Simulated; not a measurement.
# Tl: one candidate of a structure search

Aim: relax a trial structure of Tl and see where it ends.

Computed with an electronic-structure code (DFT PBE, scalar-relativistic, plane waves, PAW, unless a step's input says otherwise).

## 1. The starting structure

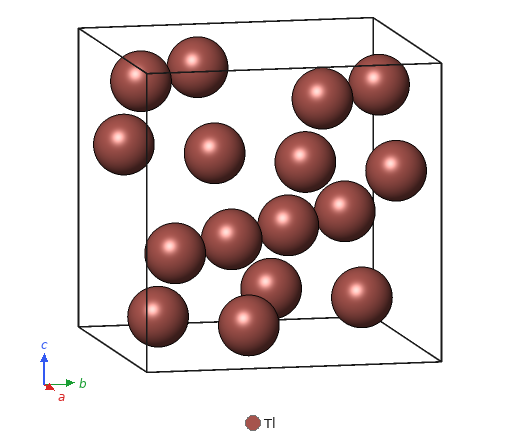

Start, viewed slightly off an axis; thallium brown. The cell drawn here is the conventional one.

Structure file:

```cif
data_structure
_symmetry_space_group_name_H-M 'P 1'
_symmetry_Int_Tables_number 1
_cell_length_a 5.4400
_cell_length_b 5.4400
_cell_length_c 5.4400
_cell_angle_alpha 60.000
_cell_angle_beta 60.000
_cell_angle_gamma 60.000
_cell_volume 113.84
loop_
_atom_site_label
_atom_site_type_symbol
_atom_site_fract_x
_atom_site_fract_y
_atom_site_fract_z
_atom_site_occupancy
Tl1 Tl 0.62500 0.62500 0.62500 1
Tl2 Tl 0.62500 0.62500 0.12500 1
Tl3 Tl 0.62500 0.12500 0.62500 1
Tl4 Tl 0.12500 0.62500 0.62500 1
```

The cell is invented: random cell by space group and Wyckoff sites (Fd-3m, No. 227). Its size is a rough estimate.

## 2. The guess as it stands, on a coarse mesh

Contents of input.yaml:

```yaml
crystal:
  lattice:
    - [0.0, 3.84666634, 3.84666634]
    - [3.84666634, 0.0, 3.84666634]
    - [3.84666634, 3.84666634, 0.0]
  atoms:
    - { symbol: Tl, position: [0.625, 0.625, 0.625] }
    - { symbol: Tl, position: [0.625, 0.625, 0.125] }
    - { symbol: Tl, position: [0.625, 0.125, 0.625] }
    - { symbol: Tl, position: [0.125, 0.625, 0.625] }
basis:
  ecutwfc: 420
kpoints:
  mp_grid: { grid: [4, 4, 4] }
hamiltonian:
  xc: pbe
scf:
  occupations: { method: gaussian, width: 0.1 }
  lower_state_search: "off"
output:
  forces: true
  stress: true
  eigenvalues: true
```

On the command line:

```sh
> dft run input.yaml --threads 1 --pin off --max-ram 2560MiB --backend cpu --events-out ev --progress --plain --runs-dir out
```

What it wrote, cut to the lines that bear on the results:

```text
[...]
SCF converged after 6 iterations
Free energy (F): -45770.361552 eV
[...]
E sigma→0 (E₀):  -45770.350598 eV
Entropy (-TS):   -0.021907 eV (-5.477 meV/atom)
Fermi energy:    11.008816 eV
[...]
--- Forces (eV/Å), atoms counted from 1 ---
  atom   1  Tl     0.00000000    -0.00000000     0.00000000
  atom   2  Tl     0.00000000    -0.00000000     0.00000000
  atom   3  Tl     0.00000000    -0.00000000    -0.00000000
  atom   4  Tl     0.00000000    -0.00000000     0.00000000
[...]
--- Stress (GPa, compression-positive) ---
       29.981263      -0.000000       0.000000
       -0.000000      29.981263       0.000000
        0.000000      -0.000000      29.981263
  P = ⅓ Tr σ = 29.9813 GPa (299.813 kbar)
--- Band table (eV; the first three rows and the last of 8) ---
[...]
```

It took 2 s on 1 thread of Arm Neoverse V1, shared host; peak memory 0.33 GiB.

The probe gives pressure 30.0 GPa, largest force 0.00 eV/Å, gap on this mesh none (metal). A guess like this is first relaxed loosely on the coarse mesh.

## 3. Rough relaxation on the coarse mesh

input.yaml, as its differences from that of step 2:

```diff
@@ -23 +23,6 @@
   eigenvalues: true
+relax:
+  adjacent_minimum: "off"
+  f_tol: 0.04
+  max_steps: 70
+  cell: { stress_tol: 0.4 }
```

On the command line:

```sh
> dft run input.yaml --threads 1 --pin off --max-ram 2560MiB --backend cpu --events-out ev --progress --plain --runs-dir out
```

What it wrote:

```text
Warning: RAYON_NUM_THREADS=1 ignored (pool sized by the plan → 1); use --threads N
Engine: dft, aarch64-unknown-linux-gnu
Pseudopotentials: kind: paw
Pseudopotential: Tl, paw, valence charge 13, recommended cutoff 420 eV (normal), Tl.paw
Functional definition: PBE
  parameter kappa = 0.804
  parameter beta = 0.06672455060314922
  exchange = pbe_x(kappa = kappa, mu = beta*pi^2/3)
  correlation = pbe_c(beta = beta)
Crystal: 4 atoms, lattice volume = 113.837 Å³
Basis set: ecut = 420 eV, 2229 PW (Γ), exchange–correlation on 80×80×80 points (8 copies of the dense FFT grid, shifted against one another)
Bands: 32, of which v1, the nominal top of the filled ones, is band 26 counted from 1 (25 counted from 0)
Symmetry: 48 space group operations
Space group: Fd-3m (ITA 227), of the structure as read, at distance tolerance 4.8e-5 Å
k-points: 8 of 64
Non-local potential: Tl, projectors of the file, l = 0: 2, l = 1: 2, l = 2: 2, l = 3: 1
PAW form: soft (Blöchl's): semilocal exchange-correlation on the pseudo side does not see the compensation charge
PAW one-centre angular grid: Tl, 590 points (default); XC on 64 Gauss nodes
Initial density: superposition of atomic densities (neutral atoms: chi_scale 0, normalization atom), corrected by the library's trained network
Initial wavefunctions: pseudopotential atomic-orbital guess
Functional: x = pbe(κ = 0.804, μ = 0.2195149727645171), c = pbe(β = 0.06672455060314922)
SCF iter   1: F=—  HF=-45770.357977 eV  |F-HF|=—  |Δ(HF+E_count)|=         —  Δρ=4.21e-3  dr2=7.98e-3  ethr=1.77e-3  ⟨swp⟩=6.4  Hψ=1226  notcnv=0
preconditioner: auto → LDOS  [insulator: Δε(μ)=0.146 eV  Ē_g=14.185 eV  σ=0.100 eV  W_gap=0.70  n_scr=26 (ndim 8)  ℏωp=25.1 eV  f_vac=0.114  D(μ)=4.29/eV (n_scr^D=26)  ε∞_Penn≈4.1  β→1.0]
SCF iter   2: F=—  HF=-45770.361481 eV  |F-HF|=—  |Δ(HF+E_count)|=   3.50e-3  Δρ=6.81e-4  dr2=1.01e-3  ethr=1.54e-5  ⟨swp⟩=2.8  Hψ=522  notcnv=0  defer=9
SCF iter   3: F=—  HF=-45770.361548 eV  |F-HF|=—  |Δ(HF+E_count)|=   6.69e-5  Δρ=3.99e-4  dr2=1.77e-4  ethr=1.94e-6  ⟨swp⟩=2.0  Hψ=456  notcnv=0  defer=9
SCF iter   4: F=—  HF=-45770.361562 eV  |F-HF|=—  |Δ(HF+E_count)|=   1.48e-5  Δρ=2.15e-4  dr2=7.31e-5  ethr=3.41e-7  ⟨swp⟩=2.0  Hψ=455  notcnv=0  defer=9
SCF iter   5: F=—  HF=-45770.361551 eV  |F-HF|=—  |Δ(HF+E_count)|=   1.11e-5  Δρ=1.72e-5  dr2=3.29e-7  ethr=1.41e-7  ⟨swp⟩=2.0  Hψ=455  notcnv=0  defer=9
SCF iter   6: F=-45770.361552 eV  HF=-45770.361552 eV  |F-HF|=1.48e-8  |Δ(HF+E_count)|=   4.20e-7  Δρ=3.40e-6  dr2=8.41e-9  ethr=1.92e-10  ⟨swp⟩=9.5  Hψ=1262  notcnv=0
SCF 1 converged in 6 iterations: F = -45770.361552 eV  dr2 = 8.41e-9
relax step   1: F+E_penalty+E_count = -45770.36155168 eV  Δ(F+E_penalty+E_count) = +0.000e0 eV  max|allowed force component| = 1.599e-28 eV/Å  Δτ_max = 0.0000 Å  P = +29.981 GPa  Ω = 113.837 Å³  (6 SCF iters, dr2 threshold 1.00e-7 eV, accepted)
Crystal: 4 atoms, lattice volume = 131.311 Å³
Basis set: ecut = 420 eV, 2637 PW (Γ), exchange–correlation on 80×80×80 points (8 copies of the dense FFT grid, shifted against one another)
Initial density: handed on by an earlier stage of this run
Initial wavefunctions: those handed on with the density
iter 1 solved again at ethr=5.08e-5 eV; its pass at ethr=3.10e-3 eV (dr2=2.64e-2 eV) is discarded
SCF iter   1: F=—  HF=-45772.707087 eV  |F-HF|=—  |Δ(HF+E_count)|=         —  Δρ=4.89e-3  dr2=2.75e-2  ethr=5.08e-5  ⟨swp⟩=1.8  Hψ=1457  notcnv=0
preconditioner: auto → LDOS  [insulator: Δε(μ)=0.196 eV  Ē_g=13.502 eV  σ=0.100 eV  W_gap=0.83  n_scr=26 (ndim 8)  ℏωp=23.4 eV  f_vac=0.166  D(μ)=3.15/eV (n_scr^D=14)  ε∞_Penn≈4.0  β→1.0]
SCF iter   2: F=—  HF=-45772.707459 eV  |F-HF|=—  |Δ(HF+E_count)|=   3.72e-4  Δρ=1.99e-3  dr2=3.64e-3  ethr=5.08e-5  ⟨swp⟩=2.0  Hψ=501  notcnv=0
SCF iter   3: F=—  HF=-45772.707768 eV  |F-HF|=—  |Δ(HF+E_count)|=   3.10e-4  Δρ=7.11e-4  dr2=6.87e-4  ethr=7.01e-6  ⟨swp⟩=2.0  Hψ=467  notcnv=0
SCF iter   4: F=—  HF=-45772.707627 eV  |F-HF|=—  |Δ(HF+E_count)|=   1.41e-4  Δρ=2.23e-4  dr2=7.31e-5  ethr=1.32e-6  ⟨swp⟩=2.1  Hψ=465  notcnv=0
SCF iter   5: F=—  HF=-45772.707633 eV  |F-HF|=—  |Δ(HF+E_count)|=   6.22e-6  Δρ=3.95e-5  dr2=2.29e-6  ethr=1.41e-7  ⟨swp⟩=2.0  Hψ=465  notcnv=0
SCF iter   6: F=-45772.707634 eV  HF=-45772.707634 eV  |F-HF|=4.45e-9  |Δ(HF+E_count)|=   5.05e-7  Δρ=4.71e-6  dr2=3.52e-8  ethr=7.69e-10  ⟨swp⟩=7.1  Hψ=1252  notcnv=0
SCF 2 converged in 6 iterations: F = -45772.707634 eV  dr2 = 3.52e-8
relax step   2: F+E_penalty+E_count = -45772.70763367 eV  Δ(F+E_penalty+E_count) = -2.346e0 eV  max|allowed force component| = 4.312e-28 eV/Å  Δτ_max = 0.0000 Å  P = +14.978 GPa  Ω = 131.311 Å³  energy of the carried Pulay correction = -7.593e-3 eV  (6 SCF iters, dr2 threshold 4.00e-7 eV, accepted)
Crystal: 4 atoms, lattice volume = 150.486 Å³
Basis set: ecut = 420 eV, 2891 PW (Γ), exchange–correlation on 80×80×80 points (8 copies of the dense FFT grid, shifted against one another)
iter 1 solved again at ethr=3.72e-5 eV; its pass at ethr=3.10e-3 eV (dr2=1.94e-2 eV) is discarded
SCF iter   1: F=—  HF=-45773.951236 eV  |F-HF|=—  |Δ(HF+E_count)|=         —  Δρ=4.01e-3  dr2=2.09e-2  ethr=3.72e-5  ⟨swp⟩=2.0  Hψ=1450  notcnv=0
preconditioner: auto → LDOS  [insulator: Δε(μ)=0.227 eV  Ē_g=12.888 eV  σ=0.100 eV  W_gap=0.89  n_scr=26 (ndim 8)  ℏωp=21.8 eV  f_vac=0.197  D(μ)=2.61/eV (n_scr^D=14)  ε∞_Penn≈3.9  β→1.0]
SCF iter   2: F=—  HF=-45773.951625 eV  |F-HF|=—  |Δ(HF+E_count)|=   3.89e-4  Δρ=1.72e-3  dr2=3.37e-3  ethr=3.72e-5  ⟨swp⟩=2.0  Hψ=501  notcnv=0
SCF iter   3: F=—  HF=-45773.951813 eV  |F-HF|=—  |Δ(HF+E_count)|=   1.88e-4  Δρ=6.00e-4  dr2=5.75e-4  ethr=6.48e-6  ⟨swp⟩=2.0  Hψ=467  notcnv=0
SCF iter   4: F=—  HF=-45773.951707 eV  |F-HF|=—  |Δ(HF+E_count)|=   1.06e-4  Δρ=1.73e-4  dr2=5.24e-5  ethr=1.11e-6  ⟨swp⟩=2.1  Hψ=465  notcnv=0
SCF iter   5: F=—  HF=-45773.951700 eV  |F-HF|=—  |Δ(HF+E_count)|=   6.35e-6  Δρ=2.86e-5  dr2=1.58e-6  ethr=1.01e-7  ⟨swp⟩=2.0  Hψ=467  notcnv=0
SCF iter   6: F=-45773.951701 eV  HF=-45773.951701 eV  |F-HF|=5.41e-9  |Δ(HF+E_count)|=   3.64e-7  Δρ=3.65e-6  dr2=2.16e-8  ethr=7.69e-10  ⟨swp⟩=7.2  Hψ=1169  notcnv=0
SCF 3 converged in 6 iterations: F = -45773.951701 eV  dr2 = 2.16e-8
relax step   3: F+E_penalty+E_count = -45773.95170057 eV  Δ(F+E_penalty+E_count) = -1.244e0 eV  max|allowed force component| = 2.356e-28 eV/Å  Δτ_max = 0.0000 Å  P = +6.834 GPa  Ω = 150.486 Å³  energy of the carried Pulay correction = -1.478e-2 eV  (6 SCF iters, dr2 threshold 4.00e-7 eV, accepted)
[... 11 lines left out ...]
relax step   4: F+E_penalty+E_count = -45774.49297532 eV  Δ(F+E_penalty+E_count) = -5.413e-1 eV  max|allowed force component| = 4.944e-29 eV/Å  Δτ_max = 0.0000 Å  P = +1.935 GPa  Ω = 171.415 Å³  energy of the carried Pulay correction = -2.155e-2 eV  (6 SCF iters, dr2 threshold 4.00e-7 eV, accepted)
[... 11 lines left out ...]
relax step   5: F+E_penalty+E_count = -45774.54375855 eV  Δ(F+E_penalty+E_count) = -5.078e-2 eV  max|allowed force component| = 7.468e-29 eV/Å  Δτ_max = 0.0000 Å  P = -0.669 GPa  Ω = 185.593 Å³  energy of the carried Pulay correction = -2.561e-2 eV  (6 SCF iters, dr2 threshold 4.00e-7 eV, accepted)
[... 10 lines left out ...]
relax step   6: F+E_penalty+E_count = -45774.55255287 eV  Δ(F+E_penalty+E_count) = -8.794e-3 eV  max|allowed force component| = 1.683e-28 eV/Å  Δτ_max = 0.0000 Å  P = +0.028 GPa  Ω = 181.732 Å³  energy of the carried Pulay correction = -2.454e-2 eV  (5 SCF iters, dr2 threshold 4.00e-7 eV, accepted)
[... 11 lines left out ...]
relax step   7: F+E_penalty+E_count = -45774.69979148 eV  Δ(F+E_penalty+E_count) = -1.472e-1 eV  max|allowed force component| = 2.167e-28 eV/Å  Δτ_max = 0.0000 Å  P = +1.603 GPa  Ω = 181.732 Å³  stress off target by 1.60e0 GPa  SCF on the basis re-selected at this cell (its energy is not comparable with the rows above)  (6 SCF iters)
[... 12 lines left out ...]
relax step   8: F+E_penalty+E_count = -45774.76345560 eV  Δ(F+E_penalty+E_count) = -6.366e-2 eV  max|allowed force component| = 3.618e-28 eV/Å  Δτ_max = 0.0000 Å  P = +0.895 GPa  Ω = 190.194 Å³  energy of the carried Pulay correction = -1.508e-3 eV  (6 SCF iters, dr2 threshold 4.00e-7 eV, accepted)
[... 11 lines left out ...]
relax step   9: F+E_penalty+E_count = -45774.79893564 eV  Δ(F+E_penalty+E_count) = -3.548e-2 eV  max|allowed force component| = 2.019e-28 eV/Å  Δτ_max = 0.0000 Å  P = +0.152 GPa  Ω = 202.097 Å³  energy of the carried Pulay correction = -3.450e-3 eV  (6 SCF iters, dr2 threshold 4.00e-7 eV, accepted)
iter 1 solved again at ethr=6.05e-8 eV; its pass at ethr=3.10e-3 eV (dr2=3.14e-5 eV) is discarded
SCF iter   1: F=—  HF=-45774.801378 eV  |F-HF|=—  |Δ(HF+E_count)|=         —  Δρ=1.37e-4  dr2=7.52e-6  ethr=6.05e-8  ⟨swp⟩=3.8  Hψ=1810  notcnv=0
preconditioner: auto → LDOS  [metal: Δε(μ)=0.015 eV  Ē_g=11.924 eV  σ=0.100 eV  W_gap=0.08  n_scr=26 (ndim 8)  ℏωp=18.8 eV  f_vac=0.261  D(μ)=9.08/eV (n_scr^D=64)  β→1.0]
SCF iter   2: F=—  HF=-45774.801719 eV  |F-HF|=—  |Δ(HF+E_count)|=   3.41e-4  Δρ=4.85e-5  dr2=3.84e-6  ethr=1.45e-8  ⟨swp⟩=2.0  Hψ=471  notcnv=0
SCF iter   3: F=—  HF=-45774.801783 eV  |F-HF|=—  |Δ(HF+E_count)|=   6.39e-5  Δρ=8.73e-6  dr2=9.51e-8  ethr=7.38e-9  ⟨swp⟩=2.0  Hψ=458  notcnv=0
SCF iter   4: F=—  HF=-45774.801784 eV  |F-HF|=—  |Δ(HF+E_count)|=   1.08e-6  Δρ=1.43e-6  dr2=1.31e-8  ethr=1.83e-10  ⟨swp⟩=2.0  Hψ=469  notcnv=0
SCF iter   5: F=-45774.801784 eV  HF=-45774.801784 eV  |F-HF|=6.91e-10  |Δ(HF+E_count)|=   2.28e-8  Δρ=5.03e-7  dr2=2.08e-9  ethr=4.92e-12  ⟨swp⟩=5.4  Hψ=950  notcnv=0
SCF 10 converged in 5 iterations: F = -45774.801784 eV  dr2 = 2.08e-9
relax step  10: F+E_penalty+E_count = -45774.80178408 eV  Δ(F+E_penalty+E_count) = -2.848e-3 eV  max|allowed force component| = 1.094e-28 eV/Å  Δτ_max = 0.0000 Å  P = +0.140 GPa  Ω = 202.097 Å³  stress off target by 1.40e-1 GPa  SCF on the basis re-selected at this cell (its energy is not comparable with the rows above)  (5 SCF iters)
basis re-selected at this cell: Δ(F+E_penalty+E_count) = -2.848e-3 eV, ΔP = -0.011 GPa vs the last step (what re-selecting the basis moved, of the pressure what is left beyond the Pulay correction that the steps carried, after the strain that the cell walked since its last selection, with what the two solves' SCF thresholds leave and, on support functions, any second-order correction that the steps lacked; it is no measure of the basis error at this ecutwfc). This SCF's stress stands 1.40e-1 GPa from its target on what of the cell is left free (relax.cell.stress_tol is 4.00e-1 GPa) and its largest allowed force component is 1.09e-28 eV/Å (relax.f_tol is 4.00e-2 eV/Å): within both
SCF converged after 5 iterations
Free energy (F): -45774.801784 eV
Harris-Foulkes:  -45774.801784 eV  (|F-HF|=6.91e-10)
Internal energy: -45774.756404 eV  (E = F + TS)
E sigma→0 (E₀):  -45774.779094 eV
Entropy (-TS):   -0.045381 eV (-11.345 meV/atom)
Fermi energy:    4.610899 eV
--- Per-component energies (eV) ---
  E_band       = -282.114389
  E_kinetic    = 1332.145447
  E_local      = -5753.187868  (includes V_loc(G=0)·N_el)
  E_nonlocal   = 1268.471916
  E_hartree    = 2263.008940
  E_xc         = -919.948050
  E_vxc        = -564.367443  (∫ρ·V_xc dr)
  E_paw        = -40656.737966  (= ΣΔE_a)
  E_vpaw       = -1091.197687  (= ΣTr[D̂ρ^β])
  E_aug_tail   = 0.000136  (compensation charges beyond the density's cutoff)
  E_ewald      = -3308.508958
  E_smearing   = -0.045381  (= −TS)
  E_closure    = -0.000000  (closes the sum)
  Σ components = -45774.801784   (vs F -45774.801784, Δ=0.00e0)
--- Forces (eV/Å), atoms counted from 1 ---
  atom   1  Tl     0.00000000    -0.00000000     0.00000000
  atom   2  Tl     0.00000000    -0.00000000     0.00000000
  atom   3  Tl     0.00000000     0.00000000    -0.00000000
  atom   4  Tl    -0.00000000     0.00000000     0.00000000
  max |Σ_I F_I| component: 2.36e-28 eV/Å
--- Stress (GPa, compression-positive) ---
        0.140337      -0.000000      -0.000000
       -0.000000       0.140337      -0.000000
       -0.000000      -0.000000       0.140337
  P = ⅓ Tr σ = 0.1403 GPa (1.403 kbar)
--- Band table (eV; the first three rows and the last of 8) ---
  k-point 0: bands = ["-7.7480", "-7.5120", "-7.5120", "-7.5120", "-7.4888", "-7.4888", "-7.2636", "-7.2636", "-7.2636", "-7.0327", "-7.0327", "-7.0327", "-6.9927", "-6.9927", "-6.8731", "-6.8731", "-6.8731", "-6.6725", "-6.6725", "-6.6725", "-4.1342", "0.1917", "0.1917", "0.1917", "1.8326", "3.8315", "3.8315", "3.8315", "5.3698", "5.3698", "7.4902", "9.8014"]
  k-point 1: bands = ["-7.6700", "-7.4896", "-7.4896", "-7.4766", "-7.3989", "-7.3989", "-7.2604", "-7.2340", "-7.2340", "-7.0611", "-7.0611", "-7.0333", "-7.0064", "-7.0064", "-6.9702", "-6.8827", "-6.8827", "-6.7803", "-6.7803", "-6.6725", "-3.9105", "-1.1580", "0.0348", "0.0348", "2.7469", "4.2138", "4.2138", "4.6071", "5.6023", "5.6023", "8.2132", "9.1052"]
  k-point 2: bands = ["-7.6056", "-7.4800", "-7.4800", "-7.3650", "-7.2552", "-7.2172", "-7.2172", "-7.1592", "-7.1592", "-7.1314", "-7.1270", "-7.1270", "-7.0614", "-7.0614", "-7.0339", "-6.9697", "-6.9697", "-6.8560", "-6.8560", "-6.6725", "-3.5247", "-2.1501", "-0.0978", "-0.0978", "2.8367", "4.3666", "4.3666", "6.5463", "7.0277", "7.0277", "7.3810", "7.3810"]
  k-point 7: bands = ["-7.4249", "-7.4249", "-7.3988", "-7.3988", "-7.2364", "-7.2364", "-7.2265", "-7.2265", "-7.1531", "-7.1531", "-7.1001", "-7.1001", "-7.0860", "-7.0860", "-7.0280", "-7.0280", "-6.8882", "-6.8882", "-6.8660", "-6.8660", "-2.8658", "-2.8658", "-0.4930", "-0.4930", "4.6219", "4.6219", "4.8286", "4.8286", "7.0349", "7.0349", "7.4872", "7.4872"]
--- Relaxed structure (8 steps of the walk, 8 accepted, 2 SCFs on fresh bases) ---
  F+E_penalty+E_count = -45774.80178408 eV   max|allowed force component| = 1.094e-28 eV/Å   (the final SCF, on the basis selected at the relaxed cell)
  cell:  # Å, volume = 202.0966 Å³
    - [-3.120915159347892e-34, 4.657751976388274, 4.657751976388274]
    - [4.657751976388274, -8.391441027475582e-34, 4.657751976388274]
    - [4.657751976388274, 4.657751976388274, -9.601591674487629e-34]
  atoms:
    - { symbol: Tl, position: [0.625, 0.625, 0.625] }
    - { symbol: Tl, position: [0.625, 0.625, 0.125] }
    - { symbol: Tl, position: [0.625, 0.125, 0.625] }
    - { symbol: Tl, position: [0.125, 0.625, 0.625] }
```

Run time: 25 s. Hardware: 1 thread of Arm Neoverse V1, shared host; peak memory 0.41 GiB.

Step by step:

| step | energy from step 1 (eV/cell) | largest force component (eV/Å) | pressure (GPa) | volume (Å³) |
| --- | --- | --- | --- | --- |
| 1 | 0.0000 | 0.0000 | 29.98 | 113.84 |
| 2 | -2.3461 | 0.0000 | 14.98 | 131.31 |
| 3 | -3.5901 | 0.0000 | 6.83 | 150.49 |
| 4 | -4.1314 | 0.0000 | 1.94 | 171.41 |
| 5 | -4.1822 | 0.0000 | -0.67 | 185.59 |
| 6 | -4.1910 | 0.0000 | 0.03 | 181.73 |
| 7 | -4.3382 | 0.0000 | 1.60 | 181.73 |
| 8 | -4.4019 | 0.0000 | 0.90 | 190.19 |
| 9 | -4.4374 | 0.0000 | 0.15 | 202.10 |
| 10 | -4.4402 | 0.0000 | 0.14 | 202.10 |

Step 1 is the start. Steps 7, 10 each repeat the geometry before them on a plane-wave basis chosen anew, so the energy can jump there without any move.

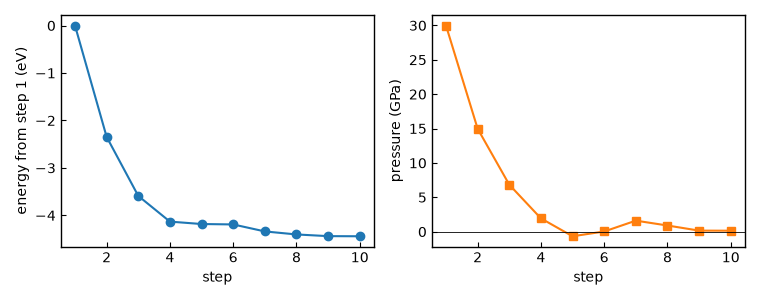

Energy and pressure along the relaxation.

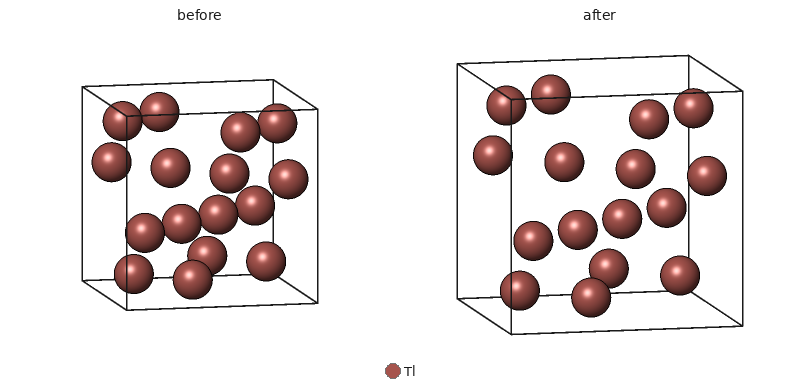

Before and after, at one scale.

Lengths and angles in the start's conventional setting:

|  | before | after | change |
| --- | --- | --- | --- |
| a (Å) | 7.693 | 9.316 | +21.1 % |
| b (Å) | 7.693 | 9.316 | +21.1 % |
| c (Å) | 7.693 | 9.316 | +21.1 % |
| volume (Å³/atom) | 28.46 | 50.52 | +77.5 % |
| shortest distance (Å) | 2.720 | 3.294 | +21.1 % |
| space group (0.01 Å) | Fd-3m | Fd-3m | same |

Forces and stress were held to the start's 48 operations: a distortion of lower symmetry was not tested.

[end of part 1 of 2]
